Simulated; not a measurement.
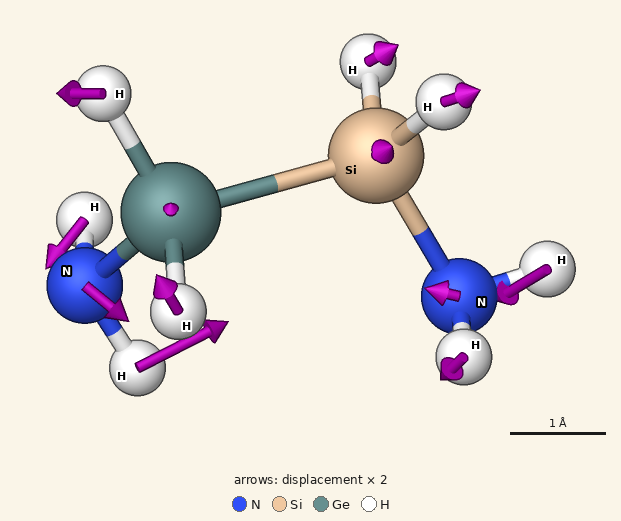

This is a relaxation of GeSiN$_{2}$H$_{8}$ (coarse preliminary run). The starting structure is drawn; purple arrows show the displacements, 2 times their true length. The two geometries are superimposed by the best rigid fit.

Style: ball-and-stick. Shown from a free direction.

The start comes from a force field.

The calculation used an electronic-structure code, RKS PBE-D4/def2-SVP. Set-up: force threshold 0.03 eV/Å; at most 200 steps.

Q: What did the optimiser do to the structure, and how much energy did it gain?

A: The energy falls by 39.4 kJ/mol in 17 accepted moves (18 points after the start). The largest force component goes from 2.7 to 0.026 eV/Å. The line search rejected the trial step at point 4 of the run, counted from 0. The forces were under the threshold at step 6 (counted from 0), but the run went on from there. An H atom moves most after the best rigid fit: 0.56 Å. By element the largest moves are H 0.56 Å, N 0.31 Å, Si 0.19 Å, Ge 0.07 Å. Near-neighbour distances that change, for instance: H–Si 1.447 → 1.517 Å, N–Si 1.830 → 1.765 Å, Ge–N 1.819 → 1.877 Å, H–N 1.088 → 1.032 Å. Bond angles that change, for instance: Si–N–H 104.0° → 116.5°, Si–N–H 106.4° → 117.0°, N–Si–Ge 109.6° → 102.1°. Among other motions, groups turn about Ge–N by about 30°.

Cost: a run of the calculation behind this (12 atoms in its input) needed 21 s on 4 threads of Arm Neoverse V2. The command was `dft run in.yaml --threads 4 --pin off --events-out ev --progress --plain --max-ram 10444MiB`. The host was shared with other jobs. The program was a development build.
